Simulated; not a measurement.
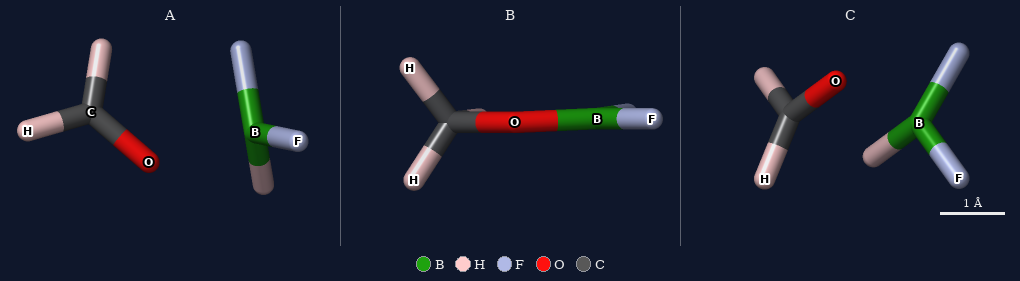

Three geometries of CH₃BF₂O: a saddle point and the two minima that it joins, in shuffled order. The picture is a stick view, seen from a free direction. Sticks join atoms that are closer than about 1.2 times the sum of their covalent radii (a little more with hydrogen).

Stationary points at PBE0-D4/def2-TZVP, single-point energies with CCSD(T)/CBS, BLYP-D4, B97M-V, wB97X-V, PBE0-D4, CCSD(T) (def2-TZVPP where no basis is named). The energies are electronic, without zero-point or thermal terms, and both ends are the minima reached downhill from the saddle, with any fragments still in contact. CCSD(T)/CBS stands for a frozen-core estimate: MP2 correlation extrapolated from def2-TZVPP and def2-QZVPP, CCSD(T) minus MP2 from the smaller set.

Q: Identify the saddle point and describe the reaction.

A: Frame C is the saddle point. From A over the saddle to B, a bond forms: C–H (3.24 → 1.82 → 1.09 Å). A bond breaks: B–H (1.20 → 1.25 → 2.55 Å). Bonds that stay but change much: B–O (1.83 → 1.82 → 1.34 Å). The saddle has one imaginary mode, 546i cm⁻¹. With CCSD(T)/CBS the barrier is 110.7 kJ/mol from A and 316.5 kJ/mol from B, and B lies 205.9 kJ/mol below A.

```tsv
level	barrier from A (kJ/mol)	barrier from B (kJ/mol)	B less A (kJ/mol)
CCSD(T)/CBS	110.7	316.5	−205.9
BLYP-D4	98.2	290.2	−192.0
B97M-V	95.2	309.0	−213.9
wB97X-V	102.6	310.3	−207.7
PBE0-D4	90.1	306.3	−216.2
CCSD(T)	110.9	312.6	−201.7
```

Against CCSD(T)/CBS, CCSD(T) comes closest on the barrier from A (+0.2 kJ/mol) and PBE0-D4 misses most (−20.5 kJ/mol).

Wall-clock times with 8 atoms in the input, where recorded: BLYP-D4/def2-TZVPP (3 runs), 1.1 to 1.3 s each; PBE0-D4/def2-TZVPP (3 runs), 1.5 to 1.6 s each; wB97X-V/def2-TZVPP (3 runs), 4.2 to 4.4 s each; B97M-V/def2-TZVPP (3 runs), 5 to 5.5 s each; PBE0-D4/def2-TZVP vibrational analysis (3 runs), 58 to 60 s each; CCSD(T)/def2-TZVPP (3 runs), 61 to 64 s each. They ran on 4 threads (processor not recorded). Each time covers all that its run computed. The program was a development build.
